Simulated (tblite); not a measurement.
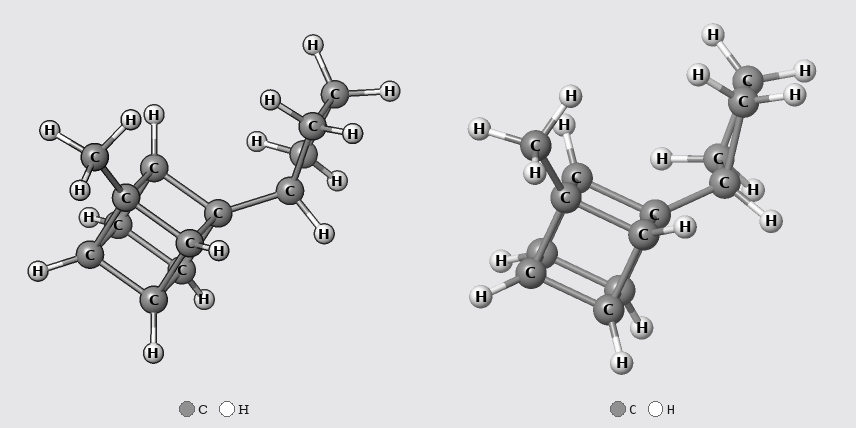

The same structure drawn twice, from different directions.

The computed structure is the end point of a GFN2-xTB optimisation. A GFN2-xTB frequency run at this geometry shows a minimum.

Description:

The molecule is C₁₃H₁₆. As SMILES it reads `C[C@]12[C@H]3[C@@H]4[C@@H]5[C@H]3[C@H]1[C@]5(C1CCC1)[C@@H]42`. Independent rings (smallest set): 6 of 4 members. The point group is C1. Coordination, clear cases only: 1 C tetrahedral.

Time and hardware: the GFN2-xTB harmonic vibrations run behind this (29 atoms in its input) took 1.4 s on 2 threads of Intel Xeon 6975P-C, with a peak memory of 0.18 GiB. The host was shared with other jobs.
